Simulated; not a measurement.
# Calculations on CH7FNPSi2

**1. Relaxation**

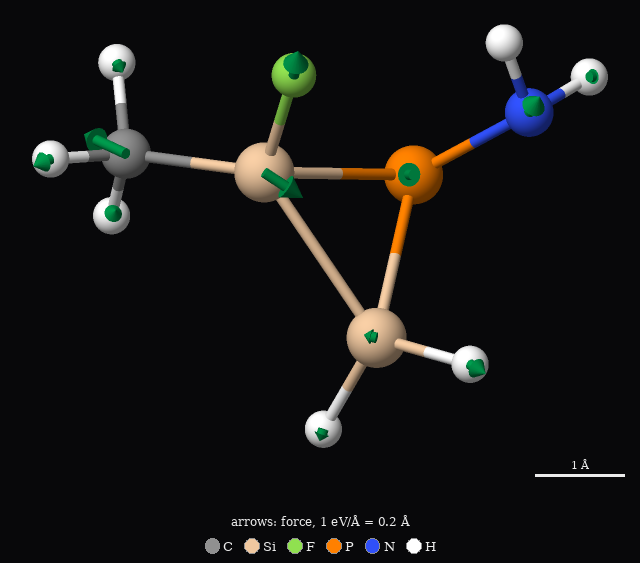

Starting geometry of CH$_{7}$FNPSi$_{2}$ with the computed forces as green arrows. Style: ball-and-stick. Shown face on.

The run was meant to prepare an end point of a later path (inversion) calculation, from a guessed geometry; whether the relaxed structure still is that end point isn't judged here.

These are results of RKS PBE-D4/6-31G*, not measurements.

Input file:
```yaml
crystal:
  periodic: [false, false, false]
  atoms:
    - { symbol: C, position_ang: [-2.1328, -0.3259, -0.5489] }
    - { symbol: Si, position_ang: [-0.5499, -0.6144, 0.1341] }
    - { symbol: F, position_ang: [-0.5719, -1.0727, 1.6455] }
    - { symbol: Si, position_ang: [1.3341, -0.6817, -1.1203] }
    - { symbol: P, position_ang: [0.7734, 1.2098, -0.0362] }
    - { symbol: "N", position_ang: [1.7565, 1.079, 1.3707] }
    - { symbol: H, position_ang: [-2.718, 0.4382, 0.0495] }
    - { symbol: H, position_ang: [-2.0959, 0.1457, -1.582] }
    - { symbol: H, position_ang: [-2.7829, -1.1747, -0.574] }
    - { symbol: H, position_ang: [1.1206, -0.479, -2.5599] }
    - { symbol: H, position_ang: [2.5211, -1.2906, -0.6023] }
    - { symbol: H, position_ang: [1.2535, 0.7455, 2.2073] }
    - { symbol: H, position_ang: [2.1127, 1.986, 1.6312] }
basis:
  gaussian: { orbitals: "6-31G*" }
hamiltonian:
  xc: pbe
  dispersion: d4
relax:
  f_tol: 0.015
  max_steps: 40
```

Run as
```bash
dft run input.yaml --threads 2 --pin off --max-ram 3072MiB --backend cpu --events-out ev --progress --plain --runs-dir out
```

### What follows when this structure is relaxed?

It isn't relaxed: the largest force vector, on C1, is 3.98 eV/Å. The final displacements have little in common with the starting forces (cosine between the two patterns 0.07). Over 14 geometry steps the energy falls by 0.708 eV. Largest force component: 3 eV/Å at the start, 0.0078 eV/Å at the end. H13 moves most after the best rigid fit: 1.04 Å. By element the largest moves are H 1.04 Å, P 0.35 Å, F 0.34 Å, Si 0.33 Å, N 0.28 Å, C 0.13 Å. Among the contacts that change: C1–Si2 1.748 → 1.880 Å, Si4–P5 2.251 → 2.357 Å, P5–N6 1.721 → 1.818 Å, Si4–H11 1.431 → 1.495 Å. Bond angles that change, for instance: Si2–P5–N6 102.2° → 83.8°, Si4–P5–N6 100.8° → 82.6°, Si2–Si4–H11 120.1° → 132.8°. Among other motions, torsion angles change about P5–N6 by about 50°.

**2. Relaxation**

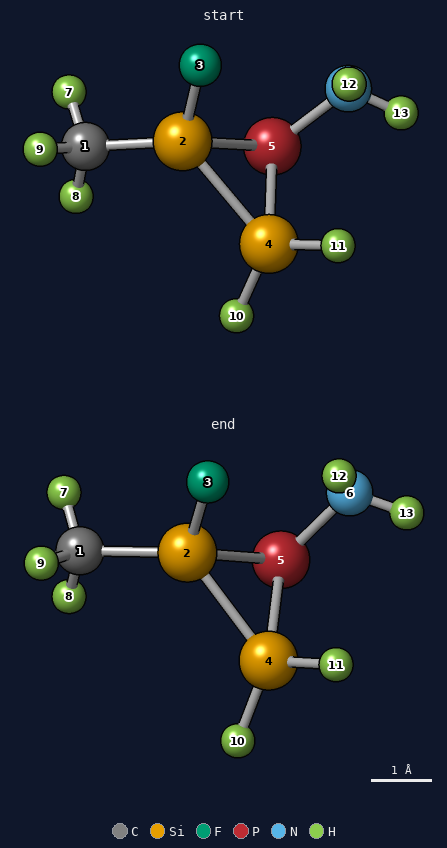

The structure of CH7FNPSi2 before (top) and after (bottom) a relaxation, at one scale.

A ball-and-stick model, seen face on.

The run was meant to prepare an end point of a later path (inversion) calculation, from a guessed geometry; whether the relaxed structure still is that end point isn't judged here.

Theory: RKS PBE-D4/6-31G* in the program.

Input file:
```yaml
crystal:
  periodic: [false, false, false]
  atoms:
    - { symbol: C, position_ang: [-2.1328, -0.3259, -0.5489] }
    - { symbol: Si, position_ang: [-0.5499, -0.6144, 0.1341] }
    - { symbol: F, position_ang: [-0.5719, -1.0727, 1.6455] }
    - { symbol: Si, position_ang: [1.3341, -0.6817, -1.1203] }
    - { symbol: P, position_ang: [0.7734, 1.2098, -0.0362] }
    - { symbol: "N", position_ang: [1.7565, 1.079, 1.3707] }
    - { symbol: H, position_ang: [-2.718, 0.4382, 0.0495] }
    - { symbol: H, position_ang: [-2.0959, 0.1457, -1.582] }
    - { symbol: H, position_ang: [-2.7829, -1.1747, -0.574] }
    - { symbol: H, position_ang: [1.1206, -0.479, -2.5599] }
    - { symbol: H, position_ang: [2.5211, -1.2906, -0.6023] }
    - { symbol: H, position_ang: [1.83326, 0.12044, 1.74407] }
    - { symbol: H, position_ang: [2.70525, 1.34715, 1.15775] }
basis:
  gaussian: { orbitals: "6-31G*" }
hamiltonian:
  xc: pbe
  dispersion: d4
relax:
  f_tol: 0.015
  max_steps: 40
```

Run as
```bash
dft run input.yaml --threads 2 --pin off --max-ram 3072MiB --backend cpu --events-out ev --progress --plain --runs-dir out
```

### Summarise the run.

The atom that moves furthest after the best rigid fit is H12 (0.35 Å). Largest moves by element: H 0.35 Å, P 0.22 Å, Si 0.20 Å, F 0.18 Å, C 0.13 Å, N 0.10 Å. Near-neighbour distances that change, for instance: Si4–P5 2.251 → 2.384 Å, C1–Si2 1.748 → 1.876 Å, Si4–H11 1.431 → 1.499 Å, Si2–F3 1.580 → 1.644 Å. Bond angles that change, for instance: P5–Si4–H10 108.6° → 119.0°, H10–Si4–H11 122.3° → 113.3°, C1–Si2–P5 111.6° → 118.6°. Over 10 geometry steps the energy falls by 16.0 kcal/mol. The largest force component goes from 2.9 to 0.01 eV/Å. Cost: 47 s on 2 threads of Arm Neoverse V1 (shared host), peak memory 0.19 GiB.

**3. Path**

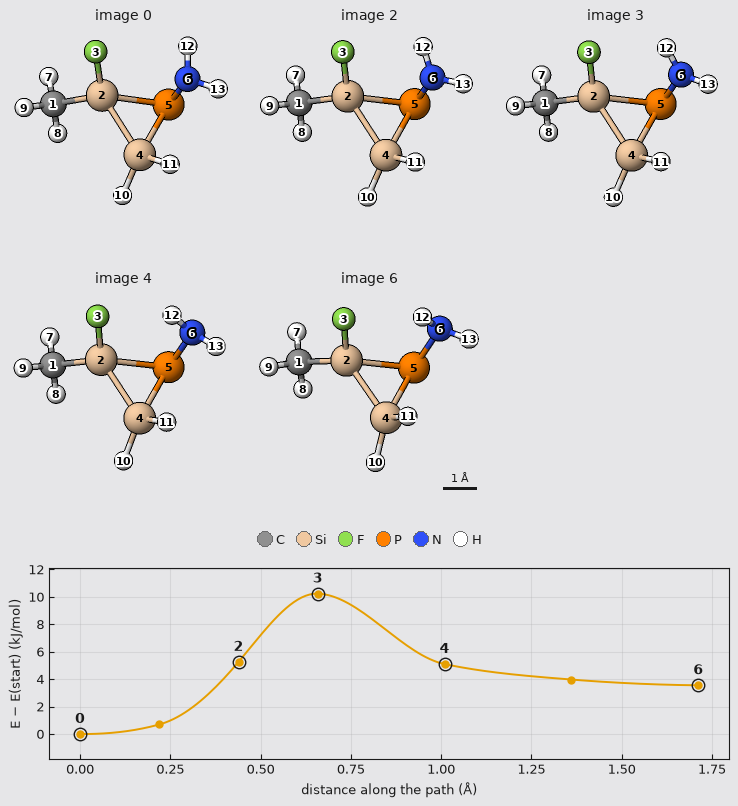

A search for the minimum-energy path of CH7FNPSi2 by the nudged elastic band. Images are numbered from 0 (start) to 6 (end). A ball-and-stick model, seen at a tilt.

Level of theory: RKS PBE-D4/6-31G*. Set-up: 5 movable images; climbing image; force threshold 0.05 eV/Å; iteration limit 60; starting path by image-dependent pair potential.

Question: Describe the mechanism and the energy profile.

Answer: The energy climbs by 10.2 kJ/mol to image 3 and then falls by 6.7 kJ/mol, so the end point sits at +3.6 kJ/mol. The motion is an umbrella inversion at N6. No bond forms or breaks between the ends. Among the angles between lasting bonds that change up to the highest image: P5–N6–H12 111.2° → 123.1°, P5–N6–H13 110.5° → 121.1°. The band converged in 6 iterations, with a climbing image at the top.

The run took 2.1 min on 2 threads of Arm Neoverse V1, on a shared host, peak memory 0.17 GiB.
